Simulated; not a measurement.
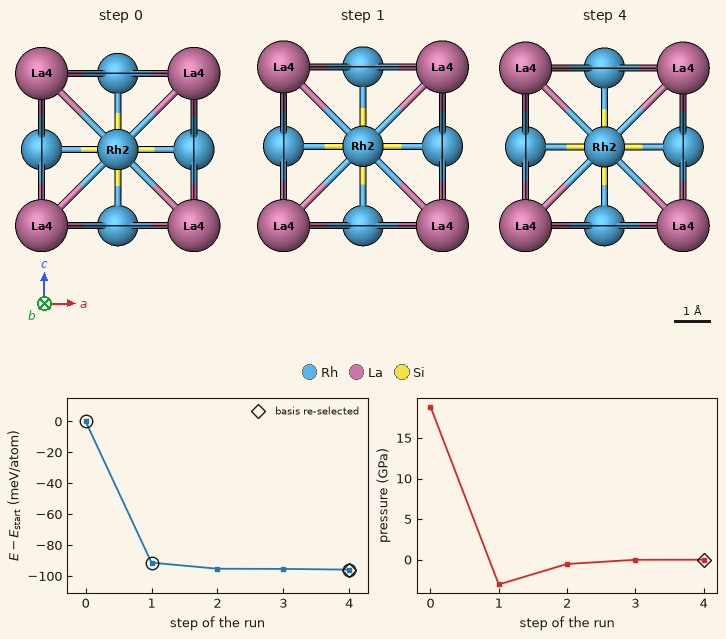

Frames of a relaxation of solid LaSiRh₃ (a generated structure, set up in Pm-3m), marked on the history of the run. A ball-and-stick model of the cell of the calculation, seen along the b axis.

The start is a swapped structure.

All numbers below come from DFT, PAW plane waves, r2SCAN.

Input file:
```yaml
crystal:
  lattice:
    - [4.348086, 0.0, 0.0]
    - [0.0, 4.348086, 0.0]
    - [0.0, 0.0, 4.348086]
  atoms:
    - { symbol: Rh, position: [0.0, 0.5, 0.5] }
    - { symbol: Rh, position: [0.5, 0.0, 0.5] }
    - { symbol: Rh, position: [0.5, 0.5, 0.0] }
    - { symbol: La, position: [0.0, 0.0, 0.0] }
    - { symbol: Si, position: [0.5, 0.5, 0.5] }
  symmetry: { tolerance: 0.0003 }
kpoints:
  mp_grid: { grid: [8, 8, 8], shift: [0, 0, 0] }
magnetization:
  spin_polarized: false
scf:
  occupations: { method: fermi_dirac, width: 0.0315 }
  lower_state_search: "off"
hamiltonian:
  pseudopotentials: { kind: paw }
  xc: r2scan
basis:
  ecutwfc: 500
  fft_grid_basis: typed
relax:
  max_steps: 40
  cell: { p_target: 0.0 }
output:
  forces: true
  stress: true
  eigenvalues: true
  bader: true
  populations: true
  elf: true
  write_potential: true
  volumetric_format: npy
  dos:
    e_range: [-12, 8]
    de: 0.05
    projected: { site_lists: { La: [La], Rh: [Rh], Si: [Si] } }
checkpoint:
  read: saved_state
```

Launched with:
```bash
dft run input.yaml --threads 2 --pin off --max-ram 3584MiB --backend cpu --events-out ev --progress --plain --runs-dir out
```

What happens along the run?

Over 3 accepted moves (4 points after the start) the energy falls by 95.8 meV per atom. All forces vanish by symmetry, so only the cell relaxes. The pressure goes from 18.86 to 0.00 GPa. At 1 point the geometry stayed and the basis and grid were re-selected for the new cell (energy shift of 0.5 meV per atom at most each time). No atom moves by more than 0.005 Å relative to the cell. Cell: a = b = c 4.348 → 4.500 Å (+3.5 %). Volume +10.9 %. Among the contacts that change: La4–Si5 3.766 → 3.897 Å, Rh1–La4 3.075 → 3.182 Å, Rh1–Si5 2.174 → 2.250 Å. The space group stays Pm-3m (No. 221). Cost: 45 s on 2 threads of Intel(R) Xeon(R) 6975P-C (Granite Rapids), on a shared host, peak memory 0.72 GiB. From step 0 to 1: volume +13.4 %, energy −91.3 meV per atom. From step 1 to 4: volume −2.2 %, energy −4.5 meV per atom.
